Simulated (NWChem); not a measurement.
## Run report: AlBrCl, single-point calculation

AlBrCl, multiplicity 2, SMILES [Cl][Al][Br], computed with SVWN5/def2-SVP, UKS (NWChem 7.3.0).

The geometry comes from this level: PBE0-D4/def2-TZVP.

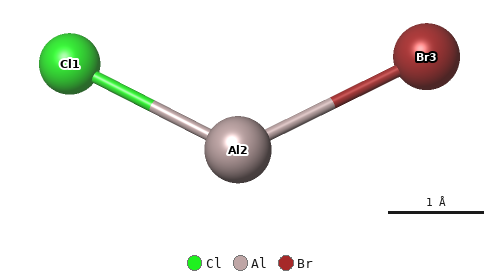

Figure 1. The input geometry (ball-and-stick view, seen at a tilt; atoms are numbered from 1 in the order of the input). Sticks mark near contacts.

## Input file
```
start m1
title "AlBrCl"
memory 2200 mb
charge 0

geometry units angstroms noautosym nocenter noautoz
   Cl    0.439900    1.761100    0.423900
   Al   -0.648100    0.131300   -0.337700
   Br    0.197100   -1.957200   -0.099400
end

basis spherical bse
   * library def2-SVP
end

dft
   xc slater vwn_5
   mult 2
   grid fine
   convergence energy 1e-08
   maxiter 100
   mulliken
   print low
end

task dft energy
```

Hardware: 1 thread of Intel Xeon @ 3.80GHz (Skylake/Cascade Lake), 16 GiB of memory available, shared host.

Command:
```bash
nwchem m1.nw > m1.out
```

## Output
```
Northwest Computational Chemistry Package (NWChem) 7.3.0
             --------------------------------------------------------

           Job information
           ---------------

    nwchem branch   = 7.3.0
    use scalapack   = T
    input           = m1.nw
    prefix          = m1.
    data base       = ./m1.db
    status          = startup
    nproc           =        1

           Memory information
           ------------------

    heap     =     72089594 doubles =      550.0 Mbytes
    stack    =     72089599 doubles =      550.0 Mbytes
    global   =    144179200 doubles =     1100.0 Mbytes (distinct from heap & stack)
    total    =    288358393 doubles =     2200.0 Mbytes
    verify   = yes
    hardfail = no

           Directory information
           ---------------------

  0 permanent = .
  0 scratch   = .

                                NWChem Input Module
                                -------------------

                                      AlBrCl
                                      ------

 Scaling coordinates for geometry "geometry" by  1.889725989
 (inverse scale =  0.529177249)

                             Geometry "geometry" -> ""
                             -------------------------

 Output coordinates in angstroms (scale by  1.889725989 to convert to a.u.)

  No.       Tag          Charge          X              Y              Z
 ---- ---------------- ---------- -------------- -------------- --------------
    1 Cl                  17.0000     0.43990000     1.76110000     0.42390000
    2 Al                  13.0000    -0.64810000     0.13130000    -0.33770000
    3 Br                  35.0000     0.19710000    -1.95720000    -0.09940000

      Atomic Mass
      -----------

      Cl                34.968850
      Al                26.981540
      Br                79.916500

 Effective nuclear repulsion energy (a.u.)     245.5780754024

            Nuclear Dipole moment (a.u.)
            ----------------------------
        X                 Y               Z
 ---------------- ---------------- ----------------
    11.2467042210   -69.6484969255    -1.2525103852

            XYZ format geometry
            -------------------
     3
 geometry
 Cl                    0.43990000     1.76110000     0.42390000
 Al                   -0.64810000     0.13130000    -0.33770000
 Br                    0.19710000    -1.95720000    -0.09940000

 ==============================================================================
                                internuclear distances
 ------------------------------------------------------------------------------
       center one      |      center two      | atomic units |  angstroms
 ------------------------------------------------------------------------------
    2 Al               |   1 Cl               |     3.97293  |     2.10239
    3 Br               |   2 Al               |     4.28138  |     2.26561
 ------------------------------------------------------------------------------
                         number of included internuclear distances:          2
 ==============================================================================

 ==============================================================================
                                 internuclear angles
 ------------------------------------------------------------------------------
        center 1       |       center 2       |       center 3       |  degrees
 ------------------------------------------------------------------------------
    1 Cl               |   2 Al               |   3 Br               |   118.91
 ------------------------------------------------------------------------------
                            number of included internuclear angles:          1
 ==============================================================================

 Summary of "ao basis" -> "" (spherical)
 ------------------------------------------------------------------------------
       Tag                 Description            Shells   Functions and Types
 ---------------- ------------------------------  ------  ---------------------
 *                          def2-SVP                  on all atoms

                                 NWChem DFT Module
                                 -----------------

                                      AlBrCl

                      Basis "ao basis" -> "ao basis" (spherical)
                      -----
  [basis functions not shown]

 Summary of "ao basis" -> "ao basis" (spherical)
 ------------------------------------------------------------------------------
       Tag                 Description            Shells   Functions and Types
 ---------------- ------------------------------  ------  ---------------------
 Cl                         def2-SVP                 8       18   4s3p1d
 Al                         def2-SVP                 8       18   4s3p1d
 Br                         def2-SVP                12       32   5s4p3d

  Caching 1-el integrals
   Time after variat. SCF:      0.4

     ---------------------------------------------
      Total Density - Mulliken Population Analysis
     ---------------------------------------------

    Atom       Charge   Shell Charges
 -----------   ------   -------------------------------------------------------
    1 Cl  17    17.48   2.00  1.99  1.23  0.71  5.94  2.19  3.41  0.01
    2 Al  13    12.06   2.00  1.99  0.94  0.38  5.93  0.40  0.30  0.11
    3 Br  35    35.46   2.00  2.00  2.00  1.37  0.58  6.00  5.99  2.40  3.12  8.23  1.73  0.05

     --------------------------------------------
      Spin Density - Mulliken Population Analysis
     --------------------------------------------

    Atom       Charge   Shell Charges
 -----------   ------   -------------------------------------------------------
    1 Cl  17     0.10   0.00  0.00  0.01 -0.01  0.00  0.05  0.05  0.00
    2 Al  13     0.77   0.00  0.00  0.28  0.31  0.00  0.06  0.09  0.01
    3 Br  35     0.13   0.00  0.00  0.00  0.01 -0.01  0.00  0.00  0.07  0.06  0.00 -0.00  0.00
   Time prior to 1st pass:      0.4

           Memory utilization after 1st SCF pass:
           Heap Space remaining (MW):       36.86            36859466
          Stack Space remaining (MW):       72.09            72088892

   convergence    iter        energy       DeltaE   RMS-Dens  Diis-err    time
 ---------------- ----- ----------------- --------- --------- ---------  ------
 d= 0,ls=0.0,diis     1  -3270.2032356520 -3.52D+03  1.28D-02  1.93D-01     1.0
                                                     1.12D-02  1.90D-01
 d= 0,ls=0.0,diis     2  -3270.1102798535  9.30D-02  8.89D-03  2.53D-01     1.6
                                                     1.03D-02  2.55D-01
 d= 0,ls=0.0,diis     3  -3270.2454230170 -1.35D-01  2.88D-03  3.43D-02     2.1
                                                     3.02D-03  3.38D-02
 d= 0,ls=0.0,diis     4  -3270.2688364695 -2.34D-02  3.53D-04  2.82D-04     2.7
                                                     2.84D-04  2.86D-04
 d= 0,ls=0.0,diis     5  -3270.2689670539 -1.31D-04  9.07D-05  1.08D-05     3.3
                                                     8.75D-05  1.04D-05
  Resetting Diis
 d= 0,ls=0.0,diis     6  -3270.2689707015 -3.65D-06  4.19D-05  6.78D-06     3.9
                                                     4.43D-05  6.80D-06
 d= 0,ls=0.0,diis     7  -3270.2689743516 -3.65D-06  2.14D-05  2.84D-07     4.6
                                                     2.15D-05  2.92D-07
 d= 0,ls=0.0,diis     8  -3270.2689740088  3.43D-07  1.37D-05  8.49D-07     5.2
                                                     1.38D-05  8.41D-07
 d= 0,ls=0.0,diis     9  -3270.2689745411 -5.32D-07  9.33D-07  4.13D-09     5.8
                                                     8.03D-07  3.90D-09
 d= 0,ls=0.0,diis    10  -3270.2689745434 -2.27D-09  2.13D-07  1.24D-10     6.5
                                                     1.79D-07  1.22D-10

         Total DFT energy =    -3270.268974543405
      One electron energy =    -5043.652861468237
           Coulomb energy =     1659.935255154363
    Exchange-Corr. energy =     -132.129443631958
 Nuclear repulsion energy =      245.578075402427

 Numeric. integr. density =       64.999999975541

     Total iterative time =      6.1s

     ---------------------------------------------
      Total Density - Mulliken Population Analysis
     ---------------------------------------------

    Atom       Charge   Shell Charges
 -----------   ------   -------------------------------------------------------
    1 Cl  17    17.19   2.00  1.98  1.29  0.66  5.92  2.16  3.16  0.01
    2 Al  13    12.61   2.00  1.98  1.10  0.20  5.91  0.73  0.50  0.19
    3 Br  35    35.20   2.00  2.00  1.99  1.49  0.46  6.00  5.97  2.39  2.89  8.17  1.76  0.08

     --------------------------------------------
      Spin Density - Mulliken Population Analysis
     --------------------------------------------

    Atom       Charge   Shell Charges
 -----------   ------   -------------------------------------------------------
    1 Cl  17     0.08   0.00  0.00  0.00 -0.01  0.00  0.05  0.04  0.00
    2 Al  13     0.81   0.00  0.00  0.30  0.20  0.00  0.15  0.13  0.02
    3 Br  35     0.11   0.00  0.00  0.00  0.00 -0.01  0.00  0.00  0.07  0.04 -0.00  0.00  0.00

     -------------------------------------------
      Total Density - Lowdin Population Analysis
     -------------------------------------------

    Atom       Charge   Shell Charges
 -----------   ------   -------------------------------------------------------
    1 Cl  17    17.00   2.00  1.95  1.06  0.78  5.81  2.26  3.12  0.01
    2 Al  13    12.96   2.00  1.95  0.82  0.44  5.79  0.86  0.79  0.32
    3 Br  35    35.04   2.00  2.00  1.96  1.15  0.71  5.99  5.81  2.47  2.93  7.82  2.05  0.15

     ------------------------------------------
      Spin Density - Lowdin Population Analysis
     ------------------------------------------

    Atom       Charge   Shell Charges
 -----------   ------   -------------------------------------------------------
    1 Cl  17     0.09   0.00  0.00  0.00 -0.00  0.00  0.05  0.03  0.00
    2 Al  13     0.79   0.00  0.02  0.22  0.20  0.01  0.17  0.15  0.04
    3 Br  35     0.12   0.00  0.00  0.00  0.00  0.00  0.00  0.01  0.07  0.03 -0.00  0.00  0.00

     --------------------------
     Expectation value of S2:
     --------------------------
      <S2> =      0.7513 (Exact =     0.7500)

 Task  times  cpu:        6.4s     wall:        6.4s
 Total times  cpu:        6.5s     wall:        6.5s
```

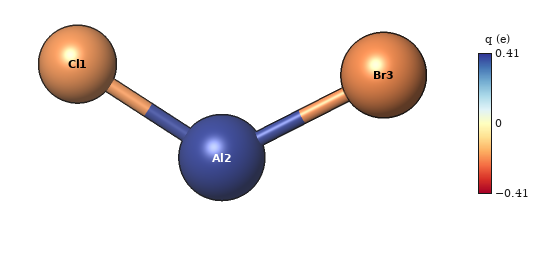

Figure 2. Mulliken charges, as the colour of each atom (ball-and-stick view, seen at a tilt; atoms are numbered from 1 in the order of the input). By element: Cl −0.19, Al +0.39 and Br −0.20 e.

## Results in brief

```json
{"quantity": "outcome", "value": "converged"}
{"quantity": "total energy", "value": "−3270.268975 hartree"}
{"quantity": "⟨S²⟩", "value": "0.751"}
{"quantity": "wall time", "value": "7.2 s"}
{"quantity": "peak memory", "value": "0.11 GiB"}
```
